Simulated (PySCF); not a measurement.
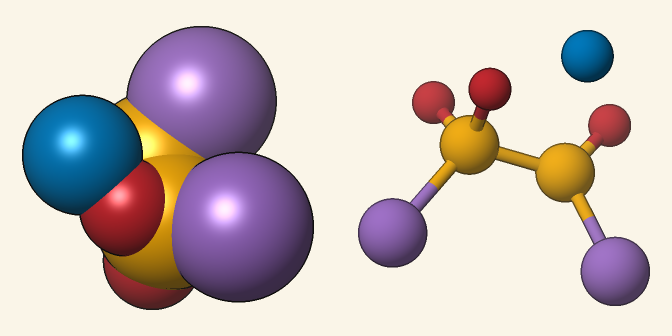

Source: calculation with PySCF.

The same structure drawn twice, from different directions. Colours: fluorine blue, carbon orange, chlorine purple, hydrogen red.

Geometry: start.

What does the picture show?

It has 8 atoms: 2 carbon, 3 hydrogen, 2 chlorine and 1 fluorine (C2H3Cl2F). Judged by distances it falls into 2 fragments: F, C2H3Cl2. Coordination: 1 C trigonal planar; 1 C tetrahedral.

Run time: the PBE0-D4/def2-SVP run behind this (8 atoms in its input) took 79 s of wall time on 4 threads of Arm Neoverse V2. The host was shared with other jobs.
